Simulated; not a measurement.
**Run report: WH5ClO, molecular dynamics (part 1 of 6)**

- system: WH5ClO
- method: RKS PBE/def2-SVP

It belongs to a series of runs on one base structure; here: dynamics from the start.

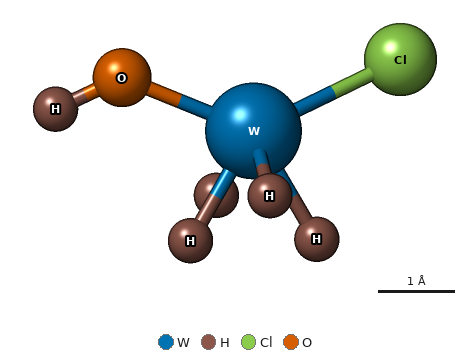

Fig. 1: The input geometry (ball-and-stick view, seen at a tilt). Sticks mark near contacts.

**Input**
```yaml
crystal:
  periodic: [false, false, false]
  atoms:
    - { symbol: W, position_ang: [0.445728, 0.316038, 0.090569] }
    - { symbol: H, position_ang: [-0.395424, -0.13899, 1.488605] }
    - { symbol: Cl, position_ang: [2.578718, -0.564893, -0.021876] }
    - { symbol: O, position_ang: [-0.199506, 2.059175, -0.239013] }
    - { symbol: H, position_ang: [-1.058165, 2.385985, -0.569458] }
    - { symbol: H, position_ang: [-1.190388, -0.056906, -0.071177] }
    - { symbol: H, position_ang: [0.010885, -1.314727, -0.001227] }
    - { symbol: H, position_ang: [-0.156148, -0.188583, -1.386424] }
basis:
  gaussian: { orbitals: def2-SVP }
hamiltonian:
  xc: pbe
md:
  timestep: 0.5
  n_steps: 500
  ensemble: nvt_nose_hoover
  temperature: 300.0
  initial_velocities: maxwell_boltzmann
  seed: 897897
  nose_hoover: { tau: 50.0, chain_length: 3 }
  temperature_schedule:
    - { n_steps: 125, end_temperature: 300.0 }
    - { n_steps: 375, end_temperature: 75.0 }
```

Machine: 2 threads of Intel Xeon @ 2.50GHz (Skylake/Cascade Lake), 32 GiB of memory available, shared host.

Launched with:
```bash
dft run input.yaml --threads 2 --pin off --max-ram 3072MiB --backend cpu --events-out ev --progress --plain --runs-dir out
```

**The program's output**
```
Engine: dft, x86_64-unknown-linux-gnu
Functional definition: PBE
  parameter kappa = 0.804
  parameter beta = 0.06672455060314922
  exchange = pbe_x(kappa = kappa, mu = beta*pi^2/3)
  correlation = pbe_c(beta = beta)
935 factors; their error is unknown
mean field evaluation 1: about -16459.4136 eV, gradient 5.5e1 eV
mean field evaluation 2: about -16378.4175 eV, gradient 1.9e2 eV
mean field evaluation 4: about -16464.1707 eV, gradient 2.4e1 eV
mean field evaluation 8: about -16465.6147 eV, gradient 2.8e-1 eV
mean field evaluation 16: about -16465.5634 eV, gradient 8.0e-4 eV
mean field -16465.56338690 eV, -605.0982937090 hartree, gradient 4.8e-5 eV, S^2 0.000000; 0 other end points of the search recorded, 0 dependent functions left out
the calculation of the forces begins
reference -16465.56344830 eV, -605.0982959652 hartree; 22, 22 occupied and 67, 67 virtual orbitals, 935 factors
md step     0: t =     0.00 fs  T =   300.0 K (target 300.0 K)  F+E_penalty+E_count = -16465.56338690 eV  E_kin = 0.232668 eV  conserved = -16465.33071891 eV  (29 SCF iters)
these checks for a lower state are left out or cut short: starts, cluster_reference, orbital_swaps, neighbouring_geometries, increment
935 factors; their error is unknown
mean field -16465.56124392 eV, -605.0982149557 hartree, gradient 2.6e-5 eV, S^2 0.000000; 0 other end points of the search recorded, 0 dependent functions left out
the calculation of the forces begins
reference -16465.56130528 eV, -605.0982172107 hartree; 22, 22 occupied and 67, 67 virtual orbitals, 935 factors
md step     1: t =     0.50 fs  T =   297.3 K (target 300.0 K)  F+E_penalty+E_count = -16465.56124392 eV  E_kin = 0.230538 eV  conserved = -16465.33070595 eV  (33 SCF iters)
[... from here on the SCF iterations and repeated set-up lines of each step are left out, up to the last step ...]
md step     2: t =     1.00 fs  T =   289.1 K (target 300.0 K)  F+E_penalty+E_count = -16465.55484136 eV  E_kin = 0.224179 eV  conserved = -16465.33066337 eV  (33 SCF iters)
md step     3: t =     1.50 fs  T =   276.3 K (target 300.0 K)  F+E_penalty+E_count = -16465.54486182 eV  E_kin = 0.214262 eV  conserved = -16465.33060300 eV  (33 SCF iters)
md step     4: t =     2.00 fs  T =   260.1 K (target 300.0 K)  F+E_penalty+E_count = -16465.53227031 eV  E_kin = 0.201740 eV  conserved = -16465.33053883 eV  (31 SCF iters)
md step     5: t =     2.50 fs  T =   241.9 K (target 300.0 K)  F+E_penalty+E_count = -16465.51809534 eV  E_kin = 0.187632 eV  conserved = -16465.33048199 eV  (33 SCF iters)
md step     6: t =     3.00 fs  T =   222.9 K (target 300.0 K)  F+E_penalty+E_count = -16465.50324869 eV  E_kin = 0.172845 eV  conserved = -16465.33043891 eV  (33 SCF iters)
md step     7: t =     3.50 fs  T =   203.8 K (target 300.0 K)  F+E_penalty+E_count = -16465.48842534 eV  E_kin = 0.158074 eV  conserved = -16465.33040965 eV  (33 SCF iters)
md step     8: t =     4.00 fs  T =   185.4 K (target 300.0 K)  F+E_penalty+E_count = -16465.47410075 eV  E_kin = 0.143801 eV  conserved = -16465.33038950 eV  (33 SCF iters)
md step     9: t =     4.50 fs  T =   168.1 K (target 300.0 K)  F+E_penalty+E_count = -16465.46060470 eV  E_kin = 0.130362 eV  conserved = -16465.33037160 eV  (33 SCF iters)
md step    10: t =     5.00 fs  T =   152.2 K (target 300.0 K)  F+E_penalty+E_count = -16465.44822694 eV  E_kin = 0.118051 eV  conserved = -16465.33035095 eV  (33 SCF iters)
md step    11: t =     5.50 fs  T =   138.2 K (target 300.0 K)  F+E_penalty+E_count = -16465.43729335 eV  E_kin = 0.107193 eV  conserved = -16465.33032792 eV  (33 SCF iters)
md step    12: t =     6.00 fs  T =   126.5 K (target 300.0 K)  F+E_penalty+E_count = -16465.42816046 eV  E_kin = 0.098139 eV  conserved = -16465.33030886 eV  (33 SCF iters)
md step    13: t =     6.50 fs  T =   117.6 K (target 300.0 K)  F+E_penalty+E_count = -16465.42111775 eV  E_kin = 0.091167 eV  conserved = -16465.33030317 eV  (33 SCF iters)
md step    14: t =     7.00 fs  T =   111.3 K (target 300.0 K)  F+E_penalty+E_count = -16465.41624390 eV  E_kin = 0.086351 eV  conserved = -16465.33031787 eV  (33 SCF iters)
md step    15: t =     7.50 fs  T =   107.6 K (target 300.0 K)  F+E_penalty+E_count = -16465.41330458 eV  E_kin = 0.083458 eV  conserved = -16465.33035164 eV  (33 SCF iters)
md step    16: t =     8.00 fs  T =   105.7 K (target 300.0 K)  F+E_penalty+E_count = -16465.41177311 eV  E_kin = 0.081973 eV  conserved = -16465.33039453 eV  (33 SCF iters)
md step    17: t =     8.50 fs  T =   104.8 K (target 300.0 K)  F+E_penalty+E_count = -16465.41098675 eV  E_kin = 0.081248 eV  conserved = -16465.33043136 eV  (31 SCF iters)
md step    18: t =     9.00 fs  T =   104.1 K (target 300.0 K)  F+E_penalty+E_count = -16465.41037885 eV  E_kin = 0.080731 eV  conserved = -16465.33044900 eV  (33 SCF iters)
md step    19: t =     9.50 fs  T =   103.4 K (target 300.0 K)  F+E_penalty+E_count = -16465.40968160 eV  E_kin = 0.080159 eV  conserved = -16465.33044188 eV  (33 SCF iters)
md step    20: t =    10.00 fs  T =   102.7 K (target 300.0 K)  F+E_penalty+E_count = -16465.40901451 eV  E_kin = 0.079649 eV  conserved = -16465.33041318 eV  (31 SCF iters)
md step    21: t =    10.50 fs  T =   102.7 K (target 300.0 K)  F+E_penalty+E_count = -16465.40883147 eV  E_kin = 0.079644 eV  conserved = -16465.33037373 eV  (33 SCF iters)
md step    22: t =    11.00 fs  T =   104.1 K (target 300.0 K)  F+E_penalty+E_count = -16465.40975269 eV  E_kin = 0.080752 eV  conserved = -16465.33033753 eV  (33 SCF iters)
md step    23: t =    11.50 fs  T =   107.7 K (target 300.0 K)  F+E_penalty+E_count = -16465.41234582 eV  E_kin = 0.083530 eV  conserved = -16465.33031703 eV  (33 SCF iters)
md step    24: t =    12.00 fs  T =   113.8 K (target 300.0 K)  F+E_penalty+E_count = -16465.41692826 eV  E_kin = 0.088294 eV  conserved = -16465.33031986 eV  (33 SCF iters)
md step    25: t =    12.50 fs  T =   122.5 K (target 300.0 K)  F+E_penalty+E_count = -16465.42344855 eV  E_kin = 0.094996 eV  conserved = -16465.33034633 eV  (33 SCF iters)
md step    26: t =    13.00 fs  T =   133.1 K (target 300.0 K)  F+E_penalty+E_count = -16465.43148222 eV  E_kin = 0.103224 eV  conserved = -16465.33038954 eV  (32 SCF iters)
md step    27: t =    13.50 fs  T =   144.8 K (target 300.0 K)  F+E_penalty+E_count = -16465.44033935 eV  E_kin = 0.112303 eV  conserved = -16465.33043803 eV  (32 SCF iters)
md step    28: t =    14.00 fs  T =   156.6 K (target 300.0 K)  F+E_penalty+E_count = -16465.44924141 eV  E_kin = 0.121470 eV  conserved = -16465.33048043 eV  (33 SCF iters)
md step    29: t =    14.50 fs  T =   167.7 K (target 300.0 K)  F+E_penalty+E_count = -16465.45749589 eV  E_kin = 0.130037 eV  conserved = -16465.33051014 eV  (33 SCF iters)
md step    30: t =    15.00 fs  T =   177.3 K (target 300.0 K)  F+E_penalty+E_count = -16465.46459731 eV  E_kin = 0.137499 eV  conserved = -16465.33052740 eV  (33 SCF iters)
md step    31: t =    15.50 fs  T =   185.1 K (target 300.0 K)  F+E_penalty+E_count = -16465.47022468 eV  E_kin = 0.143525 eV  conserved = -16465.33053769 eV  (33 SCF iters)
md step    32: t =    16.00 fs  T =   190.7 K (target 300.0 K)  F+E_penalty+E_count = -16465.47416537 eV  E_kin = 0.147894 eV  conserved = -16465.33054593 eV  (33 SCF iters)
md step    33: t =    16.50 fs  T =   194.0 K (target 300.0 K)  F+E_penalty+E_count = -16465.47624451 eV  E_kin = 0.150426 eV  conserved = -16465.33055217 eV  (33 SCF iters)
md step    34: t =    17.00 fs  T =   194.7 K (target 300.0 K)  F+E_penalty+E_count = -16465.47632758 eV  E_kin = 0.150986 eV  conserved = -16465.33055100 eV  (33 SCF iters)
md step    35: t =    17.50 fs  T =   192.8 K (target 300.0 K)  F+E_penalty+E_count = -16465.47440527 eV  E_kin = 0.149566 eV  conserved = -16465.33053513 eV  (33 SCF iters)
md step    36: t =    18.00 fs  T =   188.8 K (target 300.0 K)  F+E_penalty+E_count = -16465.47070569 eV  E_kin = 0.146392 eV  conserved = -16465.33050083 eV  (31 SCF iters)
md step    37: t =    18.50 fs  T =   183.1 K (target 300.0 K)  F+E_penalty+E_count = -16465.46575261 eV  E_kin = 0.141980 eV  conserved = -16465.33045076 eV  (33 SCF iters)
md step    38: t =    19.00 fs  T =   176.8 K (target 300.0 K)  F+E_penalty+E_count = -16465.46032177 eV  E_kin = 0.137094 eV  conserved = -16465.33039412 eV  (33 SCF iters)
md step    39: t =    19.50 fs  T =   171.0 K (target 300.0 K)  F+E_penalty+E_count = -16465.45529782 eV  E_kin = 0.132605 eV  conserved = -16465.33034299 eV  (33 SCF iters)
md step    40: t =    20.00 fs  T =   166.7 K (target 300.0 K)  F+E_penalty+E_count = -16465.45148285 eV  E_kin = 0.129307 eV  conserved = -16465.33030838 eV  (34 SCF iters)
md step    41: t =    20.50 fs  T =   164.7 K (target 300.0 K)  F+E_penalty+E_count = -16465.44942022 eV  E_kin = 0.127743 eV  conserved = -16465.33029687 eV  (34 SCF iters)
md step    42: t =    21.00 fs  T =   165.2 K (target 300.0 K)  F+E_penalty+E_count = -16465.44928763 eV  E_kin = 0.128096 eV  conserved = -16465.33030889 eV  (34 SCF iters)
md step    43: t =    21.50 fs  T =   167.9 K (target 300.0 K)  F+E_penalty+E_count = -16465.45088839 eV  E_kin = 0.130182 eV  conserved = -16465.33033885 eV  (33 SCF iters)
md step    44: t =    22.00 fs  T =   172.2 K (target 300.0 K)  F+E_penalty+E_count = -16465.45373961 eV  E_kin = 0.133536 eV  conserved = -16465.33037663 eV  (34 SCF iters)
md step    45: t =    22.50 fs  T =   177.4 K (target 300.0 K)  F+E_penalty+E_count = -16465.45722963 eV  E_kin = 0.137560 eV  conserved = -16465.33041158 eV  (33 SCF iters)
md step    46: t =    23.00 fs  T =   182.7 K (target 300.0 K)  F+E_penalty+E_count = -16465.46078873 eV  E_kin = 0.141694 eV  conserved = -16465.33043570 eV  (33 SCF iters)
md step    47: t =    23.50 fs  T =   187.7 K (target 300.0 K)  F+E_penalty+E_count = -16465.46401341 eV  E_kin = 0.145538 eV  conserved = -16465.33044725 eV  (33 SCF iters)
md step    48: t =    24.00 fs  T =   192.0 K (target 300.0 K)  F+E_penalty+E_count = -16465.46669587 eV  E_kin = 0.148876 eV  conserved = -16465.33045095 eV  (33 SCF iters)
md step    49: t =    24.50 fs  T =   195.5 K (target 300.0 K)  F+E_penalty+E_count = -16465.46875664 eV  E_kin = 0.151620 eV  conserved = -16465.33045402 eV  (33 SCF iters)
md step    50: t =    25.00 fs  T =   198.2 K (target 300.0 K)  F+E_penalty+E_count = -16465.47013472 eV  E_kin = 0.153701 eV  conserved = -16465.33046123 eV  (33 SCF iters)
md step    51: t =    25.50 fs  T =   199.9 K (target 300.0 K)  F+E_penalty+E_count = -16465.47071570 eV  E_kin = 0.155005 eV  conserved = -16465.33047051 eV  (33 SCF iters)
md step    52: t =    26.00 fs  T =   200.4 K (target 300.0 K)  F+E_penalty+E_count = -16465.47035844 eV  E_kin = 0.155392 eV  conserved = -16465.33047431 eV  (33 SCF iters)
md step    53: t =    26.50 fs  T =   199.6 K (target 300.0 K)  F+E_penalty+E_count = -16465.46900825 eV  E_kin = 0.154814 eV  conserved = -16465.33046408 eV  (33 SCF iters)
md step    54: t =    27.00 fs  T =   197.8 K (target 300.0 K)  F+E_penalty+E_count = -16465.46682379 eV  E_kin = 0.153427 eV  conserved = -16465.33043664 eV  (33 SCF iters)
md step    55: t =    27.50 fs  T =   195.5 K (target 300.0 K)  F+E_penalty+E_count = -16465.46422582 eV  E_kin = 0.151644 eV  conserved = -16465.33039711 eV  (31 SCF iters)
md step    56: t =    28.00 fs  T =   193.5 K (target 300.0 K)  F+E_penalty+E_count = -16465.46181989 eV  E_kin = 0.150058 eV  conserved = -16465.33035753 eV  (33 SCF iters)
md step    57: t =    28.50 fs  T =   192.5 K (target 300.0 K)  F+E_penalty+E_count = -16465.46021206 eV  E_kin = 0.149263 eV  conserved = -16465.33033213 eV  (33 SCF iters)
md step    58: t =    29.00 fs  T =   192.9 K (target 300.0 K)  F+E_penalty+E_count = -16465.45978882 eV  E_kin = 0.149640 eV  conserved = -16465.33033170 eV  (33 SCF iters)
md step    59: t =    29.50 fs  T =   194.9 K (target 300.0 K)  F+E_penalty+E_count = -16465.46054727 eV  E_kin = 0.151190 eV  conserved = -16465.33035956 eV  (33 SCF iters)
md step    60: t =    30.00 fs  T =   197.9 K (target 300.0 K)  F+E_penalty+E_count = -16465.46204102 eV  E_kin = 0.153477 eV  conserved = -16465.33040998 eV  (33 SCF iters)
md step    61: t =    30.50 fs  T =   200.8 K (target 300.0 K)  F+E_penalty+E_count = -16465.46346625 eV  E_kin = 0.155712 eV  conserved = -16465.33046973 eV  (33 SCF iters)
md step    62: t =    31.00 fs  T =   202.4 K (target 300.0 K)  F+E_penalty+E_count = -16465.46386736 eV  E_kin = 0.156954 eV  conserved = -16465.33052153 eV  (33 SCF iters)
md step    63: t =    31.50 fs  T =   201.6 K (target 300.0 K)  F+E_penalty+E_count = -16465.46240413 eV  E_kin = 0.156371 eV  conserved = -16465.33055005 eV  (33 SCF iters)
md step    64: t =    32.00 fs  T =   197.9 K (target 300.0 K)  F+E_penalty+E_count = -16465.45859525 eV  E_kin = 0.153478 eV  conserved = -16465.33054636 eV  (33 SCF iters)
md step    65: t =    32.50 fs  T =   191.2 K (target 300.0 K)  F+E_penalty+E_count = -16465.45245744 eV  E_kin = 0.148277 eV  conserved = -16465.33051181 eV  (33 SCF iters)
md step    66: t =    33.00 fs  T =   182.1 K (target 300.0 K)  F+E_penalty+E_count = -16465.44448621 eV  E_kin = 0.141238 eV  conserved = -16465.33045780 eV  (33 SCF iters)
md step    67: t =    33.50 fs  T =   171.7 K (target 300.0 K)  F+E_penalty+E_count = -16465.43548594 eV  E_kin = 0.133142 eV  conserved = -16465.33040005 eV  (32 SCF iters)
md step    68: t =    34.00 fs  T =   161.0 K (target 300.0 K)  F+E_penalty+E_count = -16465.42632937 eV  E_kin = 0.124844 eV  conserved = -16465.33035179 eV  (32 SCF iters)
md step    69: t =    34.50 fs  T =   151.0 K (target 300.0 K)  F+E_penalty+E_count = -16465.41775721 eV  E_kin = 0.117080 eV  conserved = -16465.33031734 eV  (33 SCF iters)
md step    70: t =    35.00 fs  T =   142.3 K (target 300.0 K)  F+E_penalty+E_count = -16465.41030653 eV  E_kin = 0.110395 eV  conserved = -16465.33029258 eV  (33 SCF iters)
md step    71: t =    35.50 fs  T =   135.6 K (target 300.0 K)  F+E_penalty+E_count = -16465.40437141 eV  E_kin = 0.105199 eV  conserved = -16465.33026923 eV  (33 SCF iters)
md step    72: t =    36.00 fs  T =   131.4 K (target 300.0 K)  F+E_penalty+E_count = -16465.40032622 eV  E_kin = 0.101882 eV  conserved = -16465.33024169 eV  (33 SCF iters)
md step    73: t =    36.50 fs  T =   130.1 K (target 300.0 K)  F+E_penalty+E_count = -16465.39861243 eV  E_kin = 0.100900 eV  conserved = -16465.33021058 eV  (33 SCF iters)
md step    74: t =    37.00 fs  T =   132.5 K (target 300.0 K)  F+E_penalty+E_count = -16465.39972835 eV  E_kin = 0.102760 eV  conserved = -16465.33018284 eV  (31 SCF iters)
md step    75: t =    37.50 fs  T =   139.2 K (target 300.0 K)  F+E_penalty+E_count = -16465.40412105 eV  E_kin = 0.107923 eV  conserved = -16465.33016840 eV  (32 SCF iters)
md step    76: t =    38.00 fs  T =   150.4 K (target 300.0 K)  F+E_penalty+E_count = -16465.41203024 eV  E_kin = 0.116645 eV  conserved = -16465.33017576 eV  (34 SCF iters)
md step    77: t =    38.50 fs  T =   166.1 K (target 300.0 K)  F+E_penalty+E_count = -16465.42335112 eV  E_kin = 0.128844 eV  conserved = -16465.33020862 eV  (33 SCF iters)
md step    78: t =    39.00 fs  T =   185.7 K (target 300.0 K)  F+E_penalty+E_count = -16465.43757219 eV  E_kin = 0.144036 eV  conserved = -16465.33026430 eV  (33 SCF iters)
md step    79: t =    39.50 fs  T =   208.1 K (target 300.0 K)  F+E_penalty+E_count = -16465.45381738 eV  E_kin = 0.161376 eV  conserved = -16465.33033341 eV  (33 SCF iters)
md step    80: t =    40.00 fs  T =   231.8 K (target 300.0 K)  F+E_penalty+E_count = -16465.47099190 eV  E_kin = 0.179796 eV  conserved = -16465.33040226 eV  (33 SCF iters)
md step    81: t =    40.50 fs  T =   255.6 K (target 300.0 K)  F+E_penalty+E_count = -16465.48799669 eV  E_kin = 0.198213 eV  conserved = -16465.33045700 eV  (32 SCF iters)
md step    82: t =    41.00 fs  T =   278.2 K (target 300.0 K)  F+E_penalty+E_count = -16465.50394773 eV  E_kin = 0.215749 eV  conserved = -16465.33048809 eV  (32 SCF iters)
md step    83: t =    41.50 fs  T =   299.0 K (target 300.0 K)  F+E_penalty+E_count = -16465.51832604 eV  E_kin = 0.231875 eV  conserved = -16465.33049459 eV  (32 SCF iters)
md step    84: t =    42.00 fs  T =   317.8 K (target 300.0 K)  F+E_penalty+E_count = -16465.53099745 eV  E_kin = 0.246436 eV  conserved = -16465.33048373 eV  (32 SCF iters)
md step    85: t =    42.50 fs  T =   334.6 K (target 300.0 K)  F+E_penalty+E_count = -16465.54209943 eV  E_kin = 0.259540 eV  conserved = -16465.33046813 eV  (32 SCF iters)
md step    86: t =    43.00 fs  T =   349.9 K (target 300.0 K)  F+E_penalty+E_count = -16465.55185188 eV  E_kin = 0.271383 eV  conserved = -16465.33045847 eV  (32 SCF iters)
md step    87: t =    43.50 fs  T =   363.7 K (target 300.0 K)  F+E_penalty+E_count = -16465.56039476 eV  E_kin = 0.282089 eV  conserved = -16465.33045836 eV  (32 SCF iters)
md step    88: t =    44.00 fs  T =   376.1 K (target 300.0 K)  F+E_penalty+E_count = -16465.56773065 eV  E_kin = 0.291651 eV  conserved = -16465.33046420 eV  (31 SCF iters)
md step    89: t =    44.50 fs  T =   386.8 K (target 300.0 K)  F+E_penalty+E_count = -16465.57377824 eV  E_kin = 0.299983 eV  conserved = -16465.33046877 eV  (33 SCF iters)
md step    90: t =    45.00 fs  T =   395.9 K (target 300.0 K)  F+E_penalty+E_count = -16465.57847693 eV  E_kin = 0.307016 eV  conserved = -16465.33046760 eV  (34 SCF iters)
md step    91: t =    45.50 fs  T =   403.3 K (target 300.0 K)  F+E_penalty+E_count = -16465.58185814 eV  E_kin = 0.312767 eV  conserved = -16465.33046065 eV  (33 SCF iters)
md step    92: t =    46.00 fs  T =   409.2 K (target 300.0 K)  F+E_penalty+E_count = -16465.58404320 eV  E_kin = 0.317342 eV  conserved = -16465.33045236 eV  (33 SCF iters)
md step    93: t =    46.50 fs  T =   413.7 K (target 300.0 K)  F+E_penalty+E_count = -16465.58517429 eV  E_kin = 0.320867 eV  conserved = -16465.33044819 eV  (33 SCF iters)
md step    94: t =    47.00 fs  T =   417.0 K (target 300.0 K)  F+E_penalty+E_count = -16465.58532515 eV  E_kin = 0.323403 eV  conserved = -16465.33045162 eV  (30 SCF iters)
md step    95: t =    47.50 fs  T =   418.9 K (target 300.0 K)  F+E_penalty+E_count = -16465.58444071 eV  E_kin = 0.324885 eV  conserved = -16465.33046224 eV  (33 SCF iters)
md step    96: t =    48.00 fs  T =   419.2 K (target 300.0 K)  F+E_penalty+E_count = -16465.58233880 eV  E_kin = 0.325128 eV  conserved = -16465.33047560 eV  (32 SCF iters)
md step    97: t =    48.50 fs  T =   417.6 K (target 300.0 K)  F+E_penalty+E_count = -16465.57878284 eV  E_kin = 0.323892 eV  conserved = -16465.33048329 eV  (31 SCF iters)
md step    98: t =    49.00 fs  T =   413.9 K (target 300.0 K)  F+E_penalty+E_count = -16465.57361451 eV  E_kin = 0.321018 eV  conserved = -16465.33047596 eV  (32 SCF iters)
md step    99: t =    49.50 fs  T =   408.2 K (target 300.0 K)  F+E_penalty+E_count = -16465.56690650 eV  E_kin = 0.316574 eV  conserved = -16465.33044658 eV  (32 SCF iters)
md step   100: t =    50.00 fs  T =   401.0 K (target 300.0 K)  F+E_penalty+E_count = -16465.55907795 eV  E_kin = 0.310973 eV  conserved = -16465.33039450 eV  (32 SCF iters)
md step   101: t =    50.50 fs  T =   393.2 K (target 300.0 K)  F+E_penalty+E_count = -16465.55090709 eV  E_kin = 0.304982 eV  conserved = -16465.33032795 eV  (32 SCF iters)
md step   102: t =    51.00 fs  T =   386.3 K (target 300.0 K)  F+E_penalty+E_count = -16465.54340230 eV  E_kin = 0.299594 eV  conserved = -16465.33026368 eV  (33 SCF iters)
md step   103: t =    51.50 fs  T =   381.4 K (target 300.0 K)  F+E_penalty+E_count = -16465.53755097 eV  E_kin = 0.295789 eV  conserved = -16465.33021925 eV  (33 SCF iters)
md step   104: t =    52.00 fs  T =   379.4 K (target 300.0 K)  F+E_penalty+E_count = -16465.53404736 eV  E_kin = 0.294265 eV  conserved = -16465.33020561 eV  (33 SCF iters)
md step   105: t =    52.50 fs  T =   380.7 K (target 300.0 K)  F+E_penalty+E_count = -16465.53312275 eV  E_kin = 0.295271 eV  conserved = -16465.33022151 eV  (33 SCF iters)
md step   106: t =    53.00 fs  T =   385.0 K (target 300.0 K)  F+E_penalty+E_count = -16465.53455960 eV  E_kin = 0.298615 eV  conserved = -16465.33025513 eV  (32 SCF iters)
md step   107: t =    53.50 fs  T =   391.8 K (target 300.0 K)  F+E_penalty+E_count = -16465.53786627 eV  E_kin = 0.303834 eV  conserved = -16465.33029150 eV  (32 SCF iters)
md step   108: t =    54.00 fs  T =   400.2 K (target 300.0 K)  F+E_penalty+E_count = -16465.54250294 eV  E_kin = 0.310407 eV  conserved = -16465.33032046 eV  (32 SCF iters)
md step   109: t =    54.50 fs  T =   409.9 K (target 300.0 K)  F+E_penalty+E_count = -16465.54803753 eV  E_kin = 0.317907 eV  conserved = -16465.33034050 eV  (32 SCF iters)
```

Timing: the PBE/def2-SVP dynamics run behind this (8 atoms in its input) took 16 min (wall time) on 2 threads of Intel Xeon Platinum 8259CL (Skylake/Cascade Lake). The machine was shared, and the program was a development build.
